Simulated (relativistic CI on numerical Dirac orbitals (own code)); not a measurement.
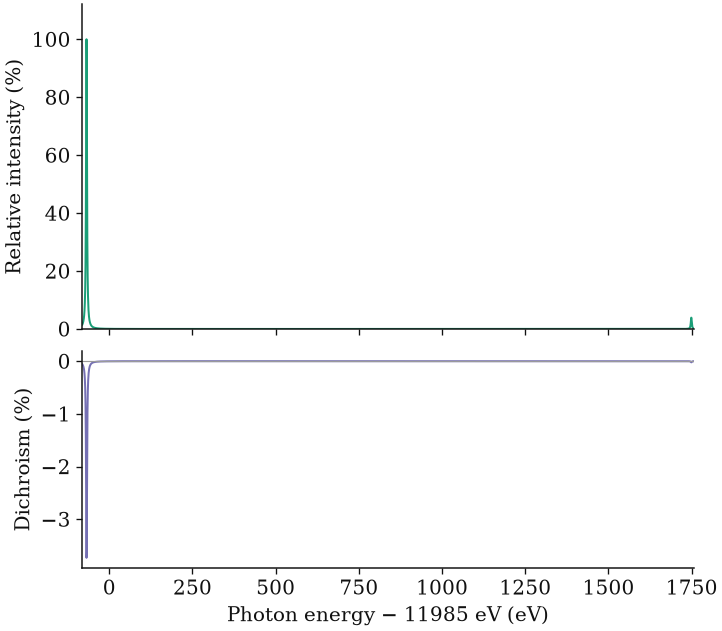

L₂,₃ X-ray absorption of Au³⁺ (gold, Z = 79), [Xe] 4f¹⁴ 5d⁸, in a field of Td symmetry with 10Dq = −26,600 cm⁻¹. Multiplet model: relativistic Dirac–Coulomb–Breit theory, one configuration a step, Slater integrals scaled by 0.7, 300 K, Voigt broadening (Lorentzian 3 eV, Gaussian 1 eV full widths), computed with a radial Dirac CI code. Dichroism is for the ground state at zero temperature, magnetised by an exchange field of 10 meV on Sz.

Question: Give the peaks, the centroid and the ground-state spin.

Answer: The main maxima lie at 11916.5 eV (100), heights in % of the largest; the centroid is at 11985.3 eV. The lower edge holds 0.96 of the intensity (branching ratio, edges parted at 12827 eV), and the core spin-orbit splitting of the orbitals is 1850 eV. The ground state has S = 0.97. The circular dichroism (Δm = −1 less Δm = +1) is largest at 11916.5 eV, −4 % of the isotropic maximum; its integrals over the lower and upper edge are −0.012 and 0.000 of the sum over the three polarisations. The magnetised ground state has ⟨Lz⟩ = −0.05 and ⟨Sz⟩ = −0.03.

Caveat: free-ion energies, so absolute edge positions are off by a few eV from solids.
